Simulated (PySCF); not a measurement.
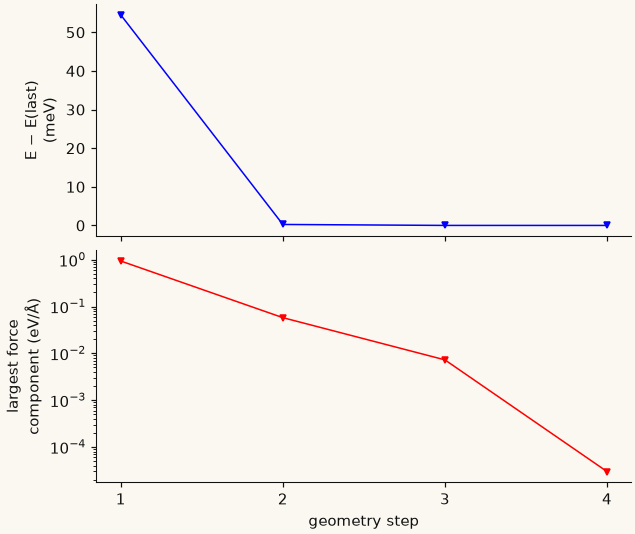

History of a geometry optimisation. The run: AtF2- molecule (charge −1), by RKS-based PBE0, At def2-TZVPD with ECP60, F def2-TZVPD; non-relativistic Hamiltonian with scalar-relativistic core potentials; density fitting in PySCF 2.14.0. The start has point group D∞h, which is kept. A held symmetry can leave a saddle point.

The optimisation met its thresholds at geometry 4, counting the start as the first. The energy fell by about 55 meV from the first step to the last. The largest force component goes from about 0.94 eV/Å at the start to 3 × 10⁻⁵ eV/Å at the end.

Time and hardware: the PySCF run behind this (3 atoms in its input) needed 12 s on 4 threads (processor not recorded).
